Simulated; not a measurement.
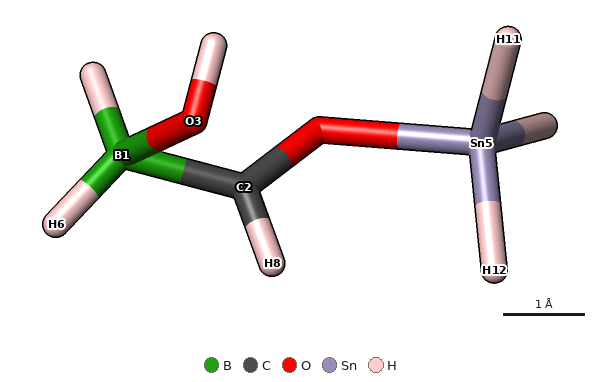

Fig. 1: The input geometry (stick view, seen on its broad side; atoms are numbered from 1 in the order of the input). Sticks mark near contacts.

Nudged elastic band, with input and output: CH7BO2Sn (part 1 of 2)

CH7BO2Sn, computed with RKS PBE-D4/def2-SVP.

The run did not end well. It belongs to a series of runs on one base structure; here: band between the two ends.

## Input
```yaml
crystal:
  periodic: [false, false, false]
  atoms:
    - { symbol: B, position_ang: [-0.802197, 1.612004, 1.164276] }
    - { symbol: C, position_ang: [-0.633521, 0.237388, 0.430136] }
    - { symbol: O, position_ang: [0.592185, 0.810645, 1.461814] }
    - { symbol: O, position_ang: [-0.225819, 0.123095, -0.835881] }
    - { symbol: Sn, position_ang: [0.603825, -1.634858, -1.545408] }
    - { symbol: H, position_ang: [-1.503869, 1.652146, 2.159583] }
    - { symbol: H, position_ang: [-0.604429, 2.630875, 0.520247] }
    - { symbol: H, position_ang: [-0.897634, -0.708546, 0.954043] }
    - { symbol: H, position_ang: [1.218166, 1.219988, 0.828671] }
    - { symbol: H, position_ang: [0.065528, -1.681084, -3.176182] }
    - { symbol: H, position_ang: [2.31263, -1.451033, -1.40028] }
    - { symbol: H, position_ang: [-0.047865, -2.86572, -0.527019] }
basis:
  gaussian: { orbitals: def2-SVP }
hamiltonian:
  xc: pbe
  dispersion: d4
neb:
  order_check: false
  images: 9
  f_tol: 0.03
  max_iterations: 60
  final_atoms:
    - { symbol: B, position_ang: [-1.26472263, 1.7719644, 0.95985969] }
    - { symbol: C, position_ang: [-1.00633184, 1.01473953, -0.21219673] }
    - { symbol: O, position_ang: [0.87700674, -0.54741995, 1.0635723] }
    - { symbol: O, position_ang: [-0.73831213, 0.33364357, -1.20030667] }
    - { symbol: Sn, position_ang: [0.64428135, -1.46649534, -1.23971612] }
    - { symbol: H, position_ang: [-0.57014522, 2.75460017, 1.15267596] }
    - { symbol: H, position_ang: [-2.2002337, 1.45993674, 1.67246789] }
    - { symbol: H, position_ang: [0.12939469, 0.14718445, 1.14207944] }
    - { symbol: H, position_ang: [1.68398064, 0.00144894, 1.11794501] }
    - { symbol: H, position_ang: [0.19283396, -1.58824398, -2.92175653] }
    - { symbol: H, position_ang: [2.34543806, -1.16050611, -1.15930358] }
    - { symbol: H, position_ang: [-0.01618992, -2.77595241, -0.34132066] }
  initial_path:
    images:
      - { positions_ang: [[-0.802197, 1.612004, 1.164276], [-0.633521, 0.237388, 0.430136], [0.592185, 0.810645, 1.461814], [-0.225819, 0.123095, -0.835881], [0.603825, -1.634858, -1.545408], [-1.503869, 1.652146, 2.159583], [-0.604429, 2.630875, 0.520247], [-0.897634, -0.708546, 0.954043], [1.218166, 1.219988, 0.828671], [0.065528, -1.681084, -3.176182], [2.31263, -1.451033, -1.40028], [-0.047865, -2.86572, -0.527019]] }
      - { positions_ang: [[-0.86829874, 1.59700675, 1.14218489], [-0.57395314, 0.25473276, 0.45386634], [0.65756348, 0.7222865, 1.39079483], [-0.21684969, 0.16794546, -0.83964987], [0.56544884, -1.59718056, -1.5336102], [-1.47760053, 1.67488665, 2.16615571], [-0.80130042, 2.57598854, 0.46899202], [-0.70340477, -0.67396916, 1.04106952], [1.26746148, 1.19521614, 0.80311335], [0.1489705, -1.63728255, -3.17977484], [2.24943773, -1.50510915, -1.27883577], [-0.17047475, -2.82962138, -0.60030598]] }
      - { positions_ang: [[-0.93440048, 1.58200951, 1.12009377], [-0.51438528, 0.27207752, 0.47759668], [0.72294195, 0.633928, 1.31977565], [-0.20788037, 0.21279592, -0.84341874], [0.52707267, -1.55950312, -1.52181239], [-1.45133206, 1.69762729, 2.17272842], [-0.99817183, 2.52110208, 0.41773704], [-0.50917553, -0.63939232, 1.12809605], [1.31675697, 1.17044428, 0.7775557], [0.232413, -1.5934811, -3.18336767], [2.18624547, -1.5591853, -1.15739154], [-0.2930845, -2.79352276, -0.67359297]] }
      - { positions_ang: [[-1.00050223, 1.56701226, 1.09800266], [-0.45481741, 0.28942228, 0.50132702], [0.78832043, 0.54556949, 1.24875648], [-0.19891106, 0.25764638, -0.84718761], [0.48869651, -1.52182568, -1.51001459], [-1.42506359, 1.72036794, 2.17930113], [-1.19504325, 2.46621561, 0.36648205], [-0.3149463, -0.60481547, 1.21512257], [1.36605245, 1.14567242, 0.75199806], [0.31585549, -1.54967965, -3.18696051], [2.1230532, -1.61326145, -1.03594731], [-0.41569425, -2.75742414, -0.74687995]] }
      - { positions_ang: [[-1.06660397, 1.55201501, 1.07591154], [-0.39524955, 0.30676704, 0.52505736], [0.8536989, 0.45721099, 1.17773731], [-0.18994174, 0.30249684, -0.85095647], [0.45032034, -1.48414824, -1.49821678], [-1.39879512, 1.74310859, 2.18587384], [-1.39191467, 2.41132915, 0.31522707], [-0.12071707, -0.57023863, 1.30214909], [1.41534794, 1.12090056, 0.72644041], [0.39929799, -1.50587819, -3.19055335], [2.05986094, -1.6673376, -0.91450308], [-0.538304, -2.72132552, -0.82016694]] }
      - { positions_ang: [[-1.13270571, 1.53701776, 1.05382043], [-0.33568169, 0.32411181, 0.54878769], [0.91907738, 0.36885249, 1.10671814], [-0.18097243, 0.3473473, -0.85472534], [0.41194418, -1.4464708, -1.48641898], [-1.37252665, 1.76584923, 2.19244655], [-1.58878608, 2.35644269, 0.26397209], [0.07351217, -0.53566179, 1.38917561], [1.46464342, 1.0961287, 0.70088276], [0.48274049, -1.46207674, -3.19414619], [1.99666867, -1.72141375, -0.79305885], [-0.66091375, -2.6852269, -0.89345392]] }
      - { positions_ang: [[-1.15910909, 1.58400709, 1.03502828], [-0.46981172, 0.46223735, 0.39659081], [0.91066325, 0.185598, 1.09808897], [-0.29244037, 0.34460656, -0.92384161], [0.45841161, -1.45047571, -1.43707841], [-1.21205037, 1.96359942, 1.98449244], [-1.71107561, 2.1771415, 0.54567125], [0.08468867, -0.39909254, 1.33975638], [1.50851087, 0.87719274, 0.78429521], [0.42475918, -1.48731019, -3.13966825], [2.06642255, -1.60923222, -0.86630779], [-0.53196898, -2.703372, -0.78302727]] }
      - { positions_ang: [[-1.18551248, 1.63099642, 1.01623613], [-0.60394175, 0.6003629, 0.24439393], [0.90224912, 0.00234352, 1.0894598], [-0.40390831, 0.34186581, -0.99295787], [0.50487905, -1.45448061, -1.38773784], [-1.05157408, 2.16134961, 1.77653832], [-1.83336513, 1.99784031, 0.82737041], [0.09586518, -0.26252329, 1.29033715], [1.55237831, 0.65825679, 0.86770766], [0.36677788, -1.51254364, -3.08519032], [2.13617642, -1.4970507, -0.93955674], [-0.40302421, -2.72151711, -0.67260062]] }
      - { positions_ang: [[-1.21191586, 1.67798575, 0.99744398], [-0.73807178, 0.73848844, 0.09219704], [0.89383499, -0.18091097, 1.08083063], [-0.51537625, 0.33912506, -1.06207414], [0.55134648, -1.45848552, -1.33839726], [-0.89109779, 2.3590998, 1.5685842], [-1.95565465, 1.81853912, 1.10906957], [0.10704168, -0.12595405, 1.24091791], [1.59624575, 0.43932084, 0.95112011], [0.30879657, -1.53777708, -3.03071239], [2.2059303, -1.38486917, -1.01280569], [-0.27407945, -2.73966221, -0.56217397]] }
      - { positions_ang: [[-1.23831924, 1.72497507, 0.97865183], [-0.87220181, 0.87661399, -0.05999984], [0.88542087, -0.36416546, 1.07220147], [-0.62684419, 0.33638431, -1.1311904], [0.59781392, -1.46249043, -1.28905669], [-0.7306215, 2.55684998, 1.36063008], [-2.07794418, 1.63923793, 1.39076873], [0.11821819, 0.0106152, 1.19149868], [1.6401132, 0.22038489, 1.03453256], [0.25081526, -1.56301053, -2.97623446], [2.27568418, -1.27268764, -1.08605463], [-0.14513468, -2.75780731, -0.45174731]] }
      - { positions_ang: [[-1.26472263, 1.7719644, 0.95985969], [-1.00633184, 1.01473953, -0.21219673], [0.87700674, -0.54741995, 1.0635723], [-0.73831213, 0.33364357, -1.20030667], [0.64428135, -1.46649534, -1.23971612], [-0.57014522, 2.75460017, 1.15267596], [-2.2002337, 1.45993674, 1.67246789], [0.12939469, 0.14718445, 1.14207944], [1.68398064, 0.00144894, 1.11794501], [0.19283396, -1.58824398, -2.92175653], [2.34543806, -1.16050611, -1.15930358], [-0.01618992, -2.77595241, -0.34132066]] }
```

Hardware: 2 threads of Intel Xeon @ 2.50GHz (Skylake/Cascade Lake), 16 GiB of memory available, shared host.

Launched with:
```bash
dft run input.yaml --threads 2 --pin off --max-ram 3072MiB --backend cpu --events-out ev --progress --plain --runs-dir out
```

## Log
```
Engine: dft, x86_64-unknown-linux-gnu
Functional definition: PBE
  parameter kappa = 0.804
  parameter beta = 0.06672455060314922
  exchange = pbe_x(kappa = kappa, mu = beta*pi^2/3)
  correlation = pbe_c(beta = beta)
1295 factors; their error is unknown
mean field evaluation 1: about -11732.4301 eV, gradient 5.6e1 eV
mean field evaluation 2: about -11652.0035 eV, gradient 1.7e2 eV
mean field evaluation 4: about -11739.1611 eV, gradient 1.6e1 eV
mean field evaluation 8: about -11739.7210 eV, gradient 2.5e-1 eV
mean field evaluation 16: about -11739.6836 eV, gradient 1.9e-4 eV
mean field -11739.68357339 eV, -431.4254138786 hartree, gradient 1.6e-5 eV, S^2 0.000000; 0 other end points of the search recorded, 0 dependent functions left out
the calculation of the forces begins
reference -11739.68362109 eV, -431.4254156318 hartree; 28, 28 occupied and 89, 89 virtual orbitals, 1295 factors
1295 factors; their error is unknown
mean field evaluation 32: about -11738.7381 eV, gradient 2.8e-2 eV
mean field -11738.73808209 eV, -431.3906677145 hartree, gradient 3.3e-5 eV, S^2 0.000000; 0 other end points of the search recorded, 0 dependent functions left out
[... from here on the field's lines of each further geometry are left out, up to the last ...]
NEB iter   1: max|band force component| = 3.399e1 eV/Å  barrier→ = 11.1340 eV  barrier← = 10.1949 eV  Δτ_max = 0.2000 Å  (315 SCF iters)
NEB iter   2: max|band force component| = 6.956e0 eV/Å  barrier→ = 4.5991 eV  barrier← = 3.6599 eV  Δτ_max = 0.2000 Å  (322 SCF iters)
NEB iter   3: max|band force component| = 4.150e0 eV/Å  barrier→ = 3.1311 eV  barrier← = 2.1919 eV  Δτ_max = 0.2000 Å  (314 SCF iters)
NEB iter   4: max|band force component| = 2.536e0 eV/Å  barrier→ = 2.5588 eV  barrier← = 1.6196 eV  Δτ_max = 0.2000 Å  (303 SCF iters)
NEB iter   5: max|band force component| = 1.550e0 eV/Å  barrier→ = 2.4513 eV  barrier← = 1.5121 eV  Δτ_max = 0.2000 Å  (303 SCF iters)
NEB iter   6: max|band force component| = 1.185e0 eV/Å  barrier→ = 2.4449 eV  barrier← = 1.5057 eV  Δτ_max = 0.2000 Å  (309 SCF iters)
NEB iter   7: max|band force component| = 1.564e0 eV/Å  barrier→ = 2.4123 eV  barrier← = 1.4732 eV  Δτ_max = 0.1019 Å  (312 SCF iters)
NEB iter   8: max|band force component| = 1.774e0 eV/Å  barrier→ = 2.3260 eV  barrier← = 1.3868 eV  Δτ_max = 0.0506 Å  (276 SCF iters)
NEB iter   9: max|band force component| = 1.206e0 eV/Å  barrier→ = 2.3010 eV  barrier← = 1.3619 eV  Δτ_max = 0.0503 Å  (275 SCF iters)
NEB iter  10: max|band force component| = 5.552e-1 eV/Å  barrier→ = 2.2745 eV  barrier← = 1.3353 eV  Δτ_max = 0.1011 Å  (273 SCF iters)
NEB iter  11: max|band force component| = 1.024e0 eV/Å  barrier→ = 2.1710 eV  barrier← = 1.2318 eV  Δτ_max = 0.0502 Å  (272 SCF iters)
NEB iter  12: max|band force component| = 9.763e-1 eV/Å  barrier→ = 2.0672 eV  barrier← = 1.1281 eV  Δτ_max = 0.0504 Å  (273 SCF iters)
NEB iter  13: max|band force component| = 8.093e-1 eV/Å  barrier→ = 1.9547 eV  barrier← = 1.0155 eV  Δτ_max = 0.1008 Å  (273 SCF iters)
NEB iter  14: max|band force component| = 6.795e-1 eV/Å  barrier→ = 1.6863 eV  barrier← = 0.7471 eV  Δτ_max = 0.1010 Å  (273 SCF iters)
NEB iter  15: max|band force component| = 6.886e-1 eV/Å  barrier→ = 1.5351 eV  barrier← = 0.5959 eV  Δτ_max = 0.0506 Å  (273 SCF iters)
NEB iter  16: max|band force component| = 1.960e0 eV/Å  barrier→ = 1.5502 eV  barrier← = 0.6110 eV  CI = image 6  Δτ_max = 0.0505 Å  (276 SCF iters)
NEB iter  17: max|band force component| = 1.619e0 eV/Å  barrier→ = 1.7606 eV  barrier← = 0.8214 eV  CI = image 6  Δτ_max = 0.1009 Å  (269 SCF iters)
NEB iter  18: max|band force component| = 1.068e0 eV/Å  barrier→ = 2.0370 eV  barrier← = 1.0979 eV  CI = image 6  Δτ_max = 0.2000 Å  (282 SCF iters)
NEB iter  19: max|band force component| = 6.125e-1 eV/Å  barrier→ = 2.2415 eV  barrier← = 1.3023 eV  CI = image 6  Δτ_max = 0.1991 Å  (301 SCF iters)
NEB iter  20: max|band force component| = 9.922e-1 eV/Å  barrier→ = 2.2172 eV  barrier← = 1.2780 eV  CI = image 6  Δτ_max = 0.0747 Å  (284 SCF iters)
NEB iter  21: max|band force component| = 6.154e-1 eV/Å  barrier→ = 2.1808 eV  barrier← = 1.2416 eV  CI = image 6  Δτ_max = 0.1005 Å  (281 SCF iters)
NEB iter  22: max|band force component| = 4.917e-1 eV/Å  barrier→ = 2.1173 eV  barrier← = 1.1781 eV  CI = image 6  Δτ_max = 0.1007 Å  (273 SCF iters)
NEB iter  23: max|band force component| = 7.073e-1 eV/Å  barrier→ = 2.0461 eV  barrier← = 1.1069 eV  CI = image 6  Δτ_max = 0.1006 Å  (275 SCF iters)
NEB iter  24: max|band force component| = 9.817e-1 eV/Å  barrier→ = 1.9502 eV  barrier← = 1.0110 eV  CI = image 6  Δτ_max = 0.1015 Å  (277 SCF iters)
NEB iter  25: max|band force component| = 1.287e0 eV/Å  barrier→ = 1.8286 eV  barrier← = 0.8894 eV  CI = image 6  Δτ_max = 0.2000 Å  (277 SCF iters)
NEB iter  26: max|band force component| = 1.844e0 eV/Å  barrier→ = 1.5338 eV  barrier← = 0.5947 eV  CI = image 6  Δτ_max = 0.2000 Å  (296 SCF iters)
NEB iter  27: max|band force component| = 1.915e0 eV/Å  barrier→ = 1.3643 eV  barrier← = 0.4251 eV  CI = image 7  Δτ_max = 0.2000 Å  (302 SCF iters)
NEB iter  28: max|band force component| = 9.087e-1 eV/Å  barrier→ = 1.2531 eV  barrier← = 0.3140 eV  CI = image 7  Δτ_max = 0.2000 Å  (286 SCF iters)
NEB iter  29: max|band force component| = 2.133e0 eV/Å  barrier→ = 1.2203 eV  barrier← = 0.2811 eV  CI = image 5  Δτ_max = 0.1005 Å  (300 SCF iters)
NEB iter  30: max|band force component| = 1.635e0 eV/Å  barrier→ = 1.1390 eV  barrier← = 0.1998 eV  CI = image 7  Δτ_max = 0.2000 Å  (276 SCF iters)
NEB iter  31: max|band force component| = 1.819e0 eV/Å  barrier→ = 1.1310 eV  barrier← = 0.1918 eV  CI = image 7  Δτ_max = 0.1007 Å  (301 SCF iters)
NEB iter  32: max|band force component| = 1.194e0 eV/Å  barrier→ = 1.1220 eV  barrier← = 0.1828 eV  CI = image 7  Δτ_max = 0.1010 Å  (280 SCF iters)
NEB iter  33: max|band force component| = 9.252e-1 eV/Å  barrier→ = 1.1165 eV  barrier← = 0.1773 eV  CI = image 7  Δτ_max = 0.1009 Å  (276 SCF iters)
NEB iter  34: max|band force component| = 7.859e-1 eV/Å  barrier→ = 1.1121 eV  barrier← = 0.1729 eV  CI = image 7  Δτ_max = 0.1008 Å  (277 SCF iters)
NEB iter  35: max|band force component| = 1.024e0 eV/Å  barrier→ = 1.1099 eV  barrier← = 0.1707 eV  CI = image 7  Δτ_max = 0.0504 Å  (277 SCF iters)
NEB iter  36: max|band force component| = 9.076e-1 eV/Å  barrier→ = 1.1085 eV  barrier← = 0.1693 eV  CI = image 7  Δτ_max = 0.1013 Å  (273 SCF iters)
NEB iter  37: max|band force component| = 5.867e-1 eV/Å  barrier→ = 1.1073 eV  barrier← = 0.1681 eV  CI = image 7  Δτ_max = 0.2000 Å  (274 SCF iters)
NEB iter  38: max|band force component| = 9.807e-1 eV/Å  barrier→ = 1.1060 eV  barrier← = 0.1669 eV  CI = image 7  Δτ_max = 0.1001 Å  (282 SCF iters)
NEB iter  39: max|band force component| = 8.865e-1 eV/Å  barrier→ = 1.1046 eV  barrier← = 0.1654 eV  CI = image 7  Δτ_max = 0.1001 Å  (273 SCF iters)
NEB iter  40: max|band force component| = 5.245e-1 eV/Å  barrier→ = 1.1027 eV  barrier← = 0.1636 eV  CI = image 7  Δτ_max = 0.1003 Å  (272 SCF iters)
NEB iter  41: max|band force component| = 4.334e-1 eV/Å  barrier→ = 1.1011 eV  barrier← = 0.1620 eV  CI = image 7  Δτ_max = 0.1001 Å  (275 SCF iters)
NEB iter  42: max|band force component| = 3.825e-1 eV/Å  barrier→ = 1.0994 eV  barrier← = 0.1602 eV  CI = image 7  Δτ_max = 0.1004 Å  (275 SCF iters)
NEB iter  43: max|band force component| = 3.845e-1 eV/Å  barrier→ = 1.0953 eV  barrier← = 0.1561 eV  CI = image 7  Δτ_max = 0.0999 Å  (271 SCF iters)
NEB iter  44: max|band force component| = 4.900e-1 eV/Å  barrier→ = 1.0871 eV  barrier← = 0.1479 eV  CI = image 7  Δτ_max = 0.1012 Å  (276 SCF iters)
NEB iter  45: max|band force component| = 4.681e-1 eV/Å  barrier→ = 1.0755 eV  barrier← = 0.1363 eV  CI = image 7  Δτ_max = 0.0502 Å  (276 SCF iters)
NEB iter  46: max|band force component| = 6.258e-1 eV/Å  barrier→ = 1.0683 eV  barrier← = 0.1292 eV  CI = image 7  Δτ_max = 0.0251 Å  (273 SCF iters)
NEB iter  47: max|band force component| = 2.759e-1 eV/Å  barrier→ = 1.0642 eV  barrier← = 0.1250 eV  CI = image 7  Δτ_max = 0.0502 Å  (278 SCF iters)
NEB iter  48: max|band force component| = 1.972e-1 eV/Å  barrier→ = 1.0555 eV  barrier← = 0.1163 eV  CI = image 7  Δτ_max = 0.0502 Å  (276 SCF iters)
NEB iter  49: max|band force component| = 2.266e-1 eV/Å  barrier→ = 1.0460 eV  barrier← = 0.1069 eV  CI = image 7  Δτ_max = 0.0251 Å  (274 SCF iters)
NEB iter  50: max|band force component| = 1.451e-1 eV/Å  barrier→ = 1.0413 eV  barrier← = 0.1022 eV  CI = image 7  Δτ_max = 0.0250 Å  (278 SCF iters)
NEB iter  51: max|band force component| = 1.502e-1 eV/Å  barrier→ = 1.0366 eV  barrier← = 0.0974 eV  CI = image 7  Δτ_max = 0.0125 Å  (276 SCF iters)
NEB iter  52: max|band force component| = 1.248e-1 eV/Å  barrier→ = 1.0341 eV  barrier← = 0.0950 eV  CI = image 7  Δτ_max = 0.0126 Å  (278 SCF iters)
NEB iter  53: max|band force component| = 1.296e-1 eV/Å  barrier→ = 1.0317 eV  barrier← = 0.0925 eV  CI = image 7  Δτ_max = 0.0125 Å  (274 SCF iters)
NEB iter  54: max|band force component| = 1.342e-1 eV/Å  barrier→ = 1.0291 eV  barrier← = 0.0899 eV  CI = image 7  Δτ_max = 0.0125 Å  (268 SCF iters)
NEB iter  55: max|band force component| = 1.412e-1 eV/Å  barrier→ = 1.0266 eV  barrier← = 0.0874 eV  CI = image 7  Δτ_max = 0.0125 Å  (273 SCF iters)
NEB iter  56: max|band force component| = 1.482e-1 eV/Å  barrier→ = 1.0240 eV  barrier← = 0.0848 eV  CI = image 7  Δτ_max = 0.0125 Å  (274 SCF iters)
NEB iter  57: max|band force component| = 1.562e-1 eV/Å  barrier→ = 1.0215 eV  barrier← = 0.0824 eV  CI = image 7  Δτ_max = 0.0251 Å  (272 SCF iters)
NEB iter  58: max|band force component| = 1.736e-1 eV/Å  barrier→ = 1.0166 eV  barrier← = 0.0774 eV  CI = image 7  Δτ_max = 0.0502 Å  (278 SCF iters)
NEB iter  59: max|band force component| = 2.091e-1 eV/Å  barrier→ = 1.0074 eV  barrier← = 0.0682 eV  CI = image 7  Δτ_max = 0.0510 Å  (276 SCF iters)
the calculation of the forces begins
reference -11738.69526640 eV, -431.3890942669 hartree; 28, 28 occupied and 89, 89 virtual orbitals, 1295 factors
these checks for a lower state are left out or cut short: starts, cluster_reference, orbital_swaps, neighbouring_geometries, increment
1295 factors; their error is unknown
mean field -11738.70588987 eV, -431.3894846722 hartree, gradient 1.9e-5 eV, S^2 0.000000; 0 other end points of the search recorded, 0 dependent functions left out
the calculation of the forces begins
reference -11738.70593740 eV, -431.3894864187 hartree; 28, 28 occupied and 89, 89 virtual orbitals, 1295 factors
NEB iter  60: max|band force component| = 2.475e-1 eV/Å  barrier→ = 0.9999 eV  barrier← = 0.0607 eV  CI = image 7  Δτ_max = 0.0253 Å  (275 SCF iters)
```

The PBE-D4/def2-SVP path search behind this (12 atoms in its input) lasted 23 min of wall time on 2 threads of Intel Xeon Platinum 8259CL (Skylake/Cascade Lake). The machine was shared, so the time is rough. The program was a development build.
